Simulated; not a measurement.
```xyz
6

Ag    0.4401   -0.4143   -2.6133
O     0.1192    0.9809    0.2852
C    -0.1300   -0.2973    0.3914
O    -0.0705   -1.0308   -0.5739
H     0.0361    1.4491    1.1292
H    -0.3950   -0.6876    1.3813
```

Geometry: PBE0-D4/def2-TZVP; core potentials replace the inner electrons of Ag.

Computed with RKS PBE0-D4/def2-TZVPPD.

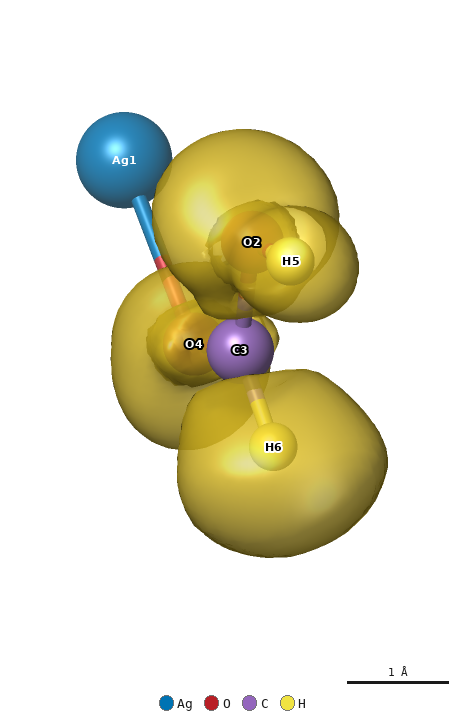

CH2AgO2 (charge +1). Isosurface of the ELF at 0.75 (yellow), seen at an oblique angle. Only the valence region is drawn (cores and ρ < 0.01 e/Å³ removed).

Where are the electrons localised?

Answer. The surface consists of one region around a hydrogen nucleus, one region on O in which the atom's valence shell and bonds are merged and one joined region spread over several atoms (H, O), in which their bonds and any lone pairs are merged. Profiles from the grid: C–O (1.21 Å): the ELF peaks at about 0.85 between the atoms (a multiple bond). Ag–O (2.19 Å): the ELF peaks at about 0.90 in the valence shell of O, 0.6 Å from its nucleus, and drops to about 0.10 between the two atoms.

Timing: the PBE0-D4/def2-TZVPPD run behind this (6 atoms in its input) took 1.2 s of wall time on 4 threads of Intel Xeon 6975P-C. Command: `dft run in.yaml --threads 4 --pin off --events-out ev --progress --plain --max-ram 9574MiB`. The host was shared, and the program was a development build.
